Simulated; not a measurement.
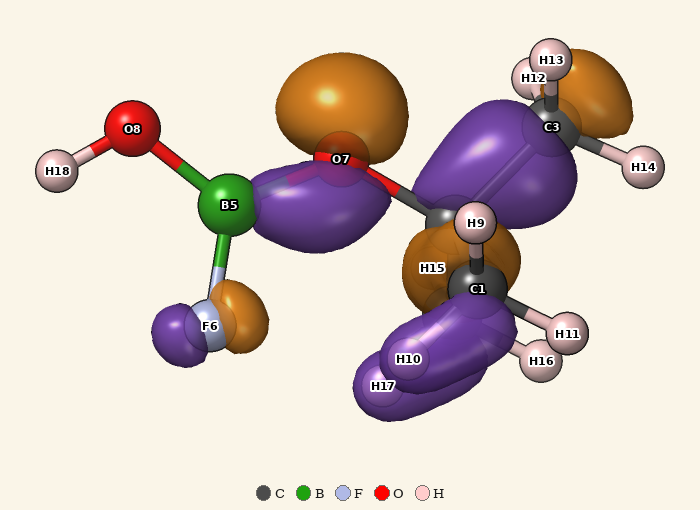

The picture shows: C₄H₁₀BFO₂. The HOMO−1 at ±0.15 Å⁻³ᐟ² (orange and purple are the two phases), seen at a tilt.

Geometry: B3LYP/def2-SVP.

Level of theory: isolated molecule in a Gaussian basis; Kohn-Sham density functional theory, functional PBE0.

```xyz
18

C     1.1613    0.1888   -0.4110
C     0.8958   -0.6916   -1.6390
C     0.9244    0.1468   -2.9196
C     1.8984   -1.8493   -1.7290
B    -0.9720   -2.0213   -0.6293
F    -0.2493   -2.4461    0.4326
O    -0.4487   -1.2193   -1.5749
O    -2.2659   -2.4193   -0.7406
H     0.4041    0.9855   -0.3430
H     1.1313   -0.4031    0.5149
H     2.1523    0.6633   -0.4840
H     0.6911   -0.4816   -3.7924
H     0.1729    0.9490   -2.8673
H     1.9155    0.6021   -3.0684
H     1.6607   -2.4924   -2.5908
H     2.9214   -1.4639   -1.8608
H     1.8776   -2.4634   -0.8173
H    -2.5372   -2.9897   -0.0113
```

Describe this orbital and give its energy.

Its weight (Hirshfeld) is mainly on O7 (about 30 %), C2 (about 15 %), C3 (about 15 %), C1 (about 10 %) and C4 (about 10 %). Its energy is −8.94 eV.

The run behind this (18 atoms in its input) took 9.3 s on 4 threads of Arm Neoverse V1. Launch command: `dft run input.yaml --threads 4 --pin off --max-ram 7830MiB --events-out events.jsonl --progress --plain --runs-dir runs`. The host was shared, and the program was a development build.
